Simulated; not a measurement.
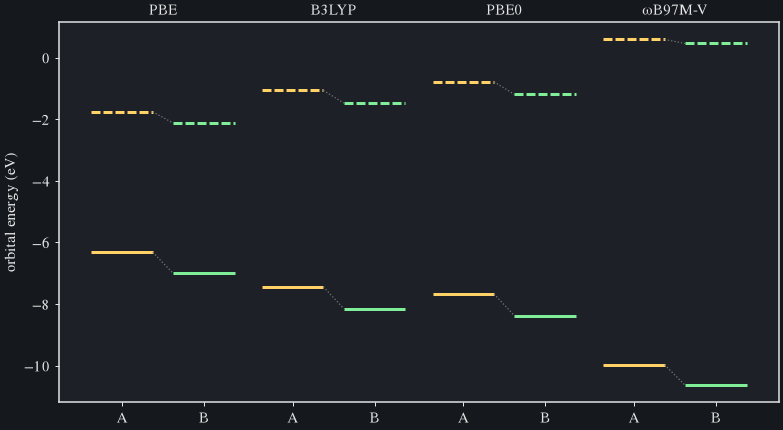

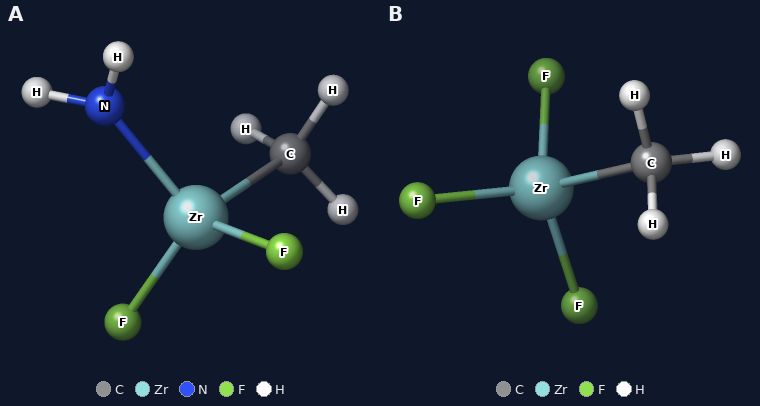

One change: A, CH₅F₂NZr (SMILES [CH3][Zr]([NH2])([F])[F]), becomes B, CH₃F₃Zr (SMILES [CH3][Zr]([F])([F])[F]). NH₂ on Zr is replaced by F. HOMO (solid) and LUMO (dashed) computed in def2-TZVPP at PBE0-D4/def2-TZVP geometries, both minima by their frequencies, gas phase. Empty levels above zero depend strongly on the basis.

### What does the change do to HOMO and LUMO?

PBE: the HOMO falls by 0.69 eV, the LUMO falls by 0.37 eV, and the separation goes from 4.56 to 4.88 eV. B3LYP: the HOMO falls by 0.71 eV, the LUMO falls by 0.41 eV, and the separation goes from 6.37 to 6.67 eV. PBE0: the HOMO falls by 0.71 eV, the LUMO falls by 0.41 eV, and the separation goes from 6.88 to 7.18 eV. ωB97M-V: the HOMO falls by 0.66 eV, the LUMO falls by 0.13 eV, and the separation goes from 10.56 to 11.09 eV.

### Do the functionals agree on the effect?

They agree on the direction for both levels; the HOMO shift lies between −0.71 and −0.66 eV and the LUMO shift between −0.41 and −0.13 eV, while the separations themselves differ by up to 6.2 eV between functionals.

Caveats: core potentials past krypton.
